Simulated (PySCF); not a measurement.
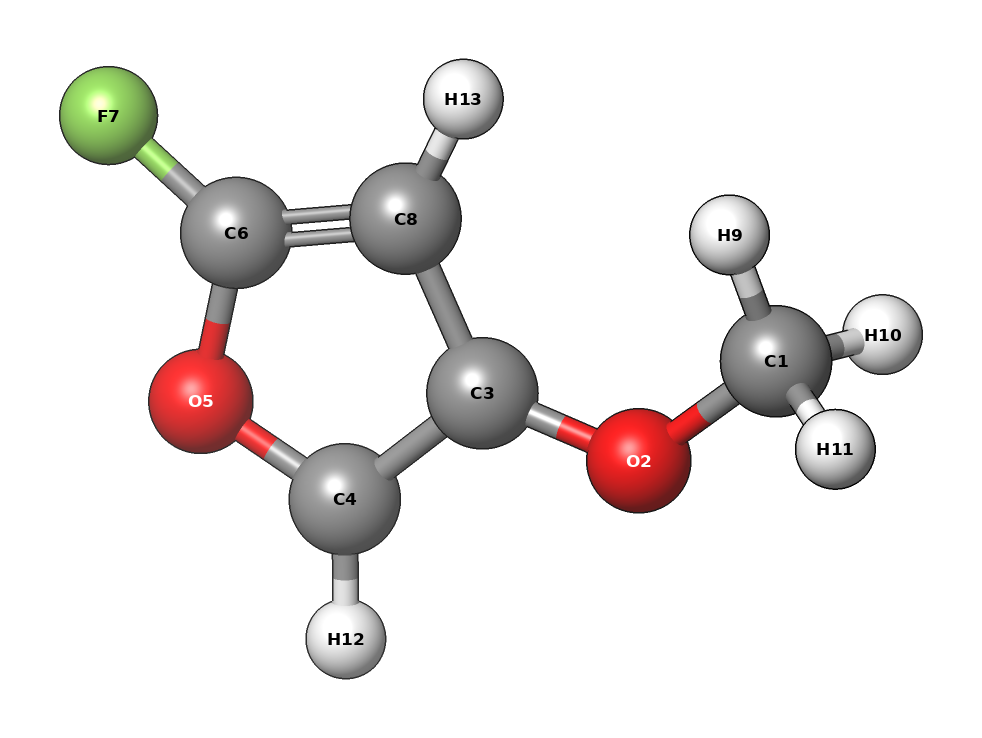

State: charge +1, doublet. The computed structure is the end point of a GFN2-xTB optimisation. No frequency run is at hand to confirm it as a minimum. Computed with UKS B3LYP, pcH-1 on C F H O, non-relativistic (PySCF 2.14.0). Fermi-contact and spin-dipolar terms alone, no spin-orbit part.

> Which nucleus has the largest dipolar (anisotropic) hyperfine coupling?

19F at F7: principal values −106.1, −95.8, 201.9 MHz.

List the isotropic and dipolar parts for the nuclei with the largest dipolar parts, one of each equivalent set.

```tsv
atom	isotope	a_iso (MHz)	dipolar part (MHz)
F7	19F	51.5	−106.1, −95.8, 201.9
C4	13C	51.5	−54.3, −52.2, 106.5
O2	17O	−19.7	−63.5, 31.0, 32.5
C6	13C	23.5	−22.6, −19.3, 42.0
H12	1H	−47.4	−23.8, −3.4, 27.2
C3	13C	−14.2	−12.7, −7.9, 20.6
O5	17O	−0.9	−13.0, 6.3, 6.7
C8	13C	−15.6	−10.4, 4.3, 6.1
```

Time and hardware: the PySCF run behind this (13 atoms in its input) took 65 s of wall time on one thread of Arm Neoverse V1, with a peak memory of 0.91 GiB. The host was shared, so the time is rough.
